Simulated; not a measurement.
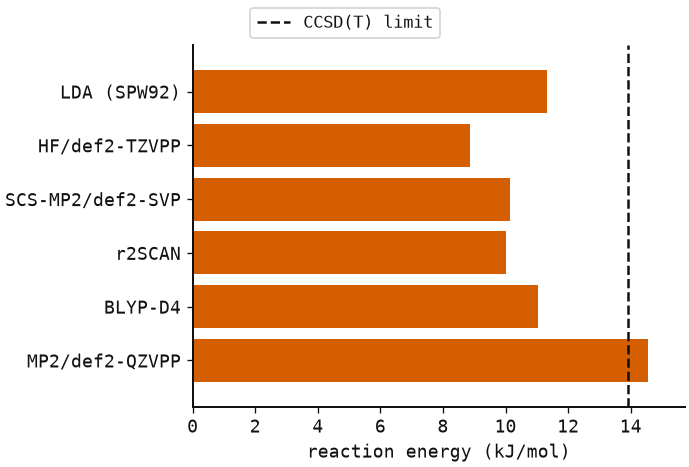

Electronic reaction energy of C₂H₃FOS (FC1(S)CO1) + HCl (Cl) → C₂H₂ClFO (FC1(Cl)CO1) + H₂S (S) (SMILES in brackets) at several levels (functionals in def2-TZVPP unless a basis is named), isolated molecules at PBE0-D4 triple-zeta geometries, minima by their frequencies, no zero-point or thermal terms. The line is frozen-core CCSD(T) at the basis limit (MP2 extrapolated from triple and quadruple zeta, plus CCSD(T) less MP2 in a smaller set). No dispersion term is added to r2SCAN. The distance of SCS-MP2/def2-SVP and MP2/def2-QZVPP to the limit includes basis error.

### Which level comes closest to the line (CCSD(T) limit), and which misses most?

Closest MP2/def2-QZVPP (14.6 kJ/mol), against 13.9 kJ/mol; farthest HF/def2-TZVPP (8.9 kJ/mol).

### What do zero-point energy and temperature add?

Zero-point change 0.0 kJ/mol; at 298.15 K and 1 bar the CCSD(T) limit plus thermal terms gives an enthalpy of reaction of 13.4 and a free energy of 11.0 kJ/mol (harmonic PBE0-D4 modes, ideal gas).
